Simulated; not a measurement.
# States layer by layer in Se/Ta(100)

The density of states of Se/Ta(100), projected onto the atoms of each layer (LDA, 5 × 5 k-points in the plane). Symbols along the top name the layers, the dashed line is the Fermi level. The brightest or darkest 1 % of values share one colour.

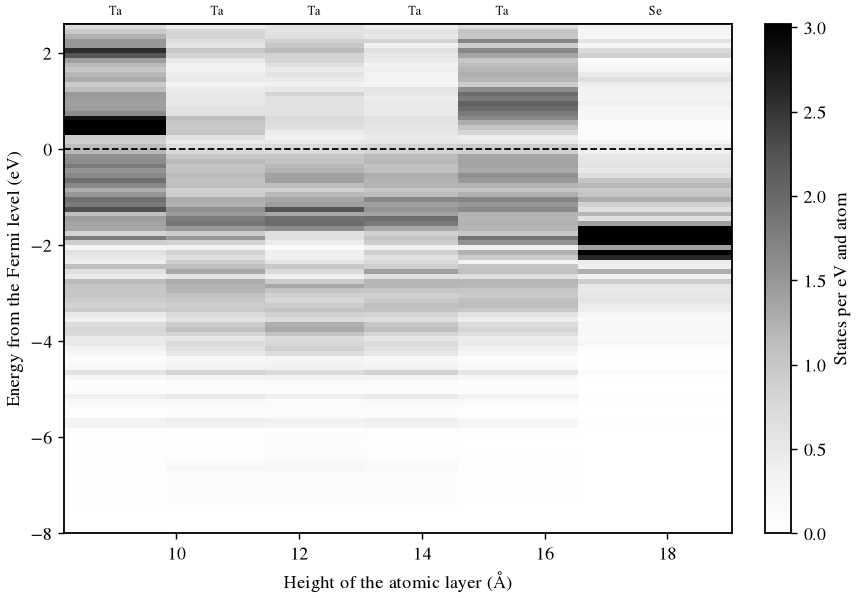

The filled Se states in this window gather around −1.9 eV: 67 % of them lie within 0.75 eV of it. Within 1 eV of the Fermi level the Ta layer at 9.0 Å has the most states, 1.79 per eV and atom, and the Se layer at 17.8 Å (one atom a cell, where full layers have four) the fewest, 0.48. There is one Se atom to 43.8 Å² of surface. Se sits on the upper face alone, on top of metal atoms; whether it would rather sit elsewhere isn't told here. The lower face is bare. Only some of the empty bands were computed, so the map stops below the last of them and may lack states near its top. Spin–orbit coupling is left out.

Cost of the run (relaxation of atoms and DOS, LDA, Ta20Se, 21 atoms, k-mesh 5×5×1, cutoff 420 eV): 6.4 min of wall time on 4 threads of Arm Neoverse V1, shared host.
